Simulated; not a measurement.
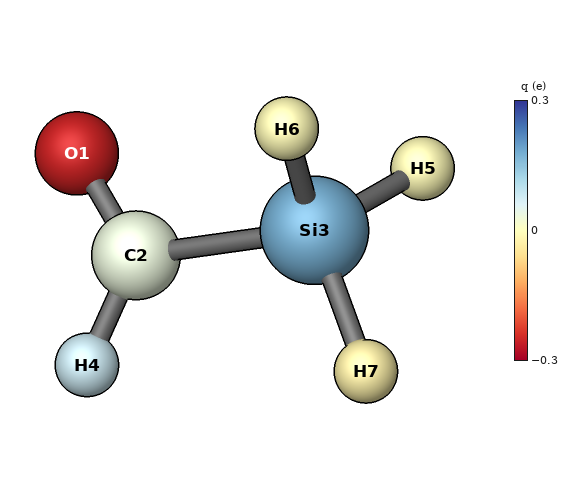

Atoms are coloured by their Mulliken charges. The computed geometry is a stationary point of PBE0-D4/def2-TZVP, a saddle point of order 1. Method: RKS ωB97M-V/def2-TZVPP.

> Which atom carries the highest charge (most positive or least negative)?

Si3 (0.18 e).

> And the lowest?

O1 (−0.25 e).

Give the Mulliken charges atom by atom.

```json
{"atom": "O1", "value (e)": "−0.25"}
{"atom": "C2", "value (e)": "0.03"}
{"atom": "Si3", "value (e)": "0.18"}
{"atom": "H4", "value (e)": "0.08"}
{"atom": "H5", "value (e)": "−0.01"}
{"atom": "H6", "value (e)": "−0.01"}
{"atom": "H7", "value (e)": "−0.02"}
```

Mulliken values depend strongly on the basis set and can even reverse the polarity of a bond.

The wB97M-V/def2-TZVPP single point behind this (7 atoms in its input) needed 4.9 s of wall time on 2 threads of AMD EPYC 7B13. The host was shared, so the time is rough. The program was a development build.
